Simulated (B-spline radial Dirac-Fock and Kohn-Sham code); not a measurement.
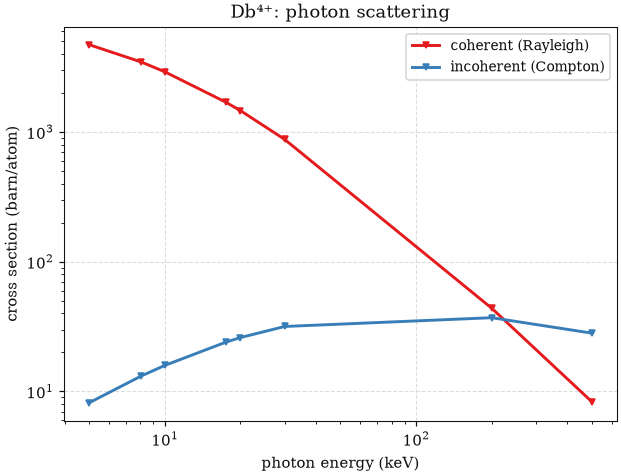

Coherent and incoherent photon scattering cross sections against photon energy, computed at the marked points and joined by straight lines. Species: the ion Db⁴⁺ ([Rn] 5f14 6d1). The calculation used Thomson × f² and Klein–Nishina × S on Dirac–Fock densities, without anomalous dispersion (a B-spline radial code).

Describe what the figure shows.

Coherent scattering falls from 4720 b at 5.00 keV to 8.34 b at 500 keV. Incoherent scattering is largest at 200 keV among the points computed (37.0 b), and it overtakes the coherent part between 200 keV and 500 keV.
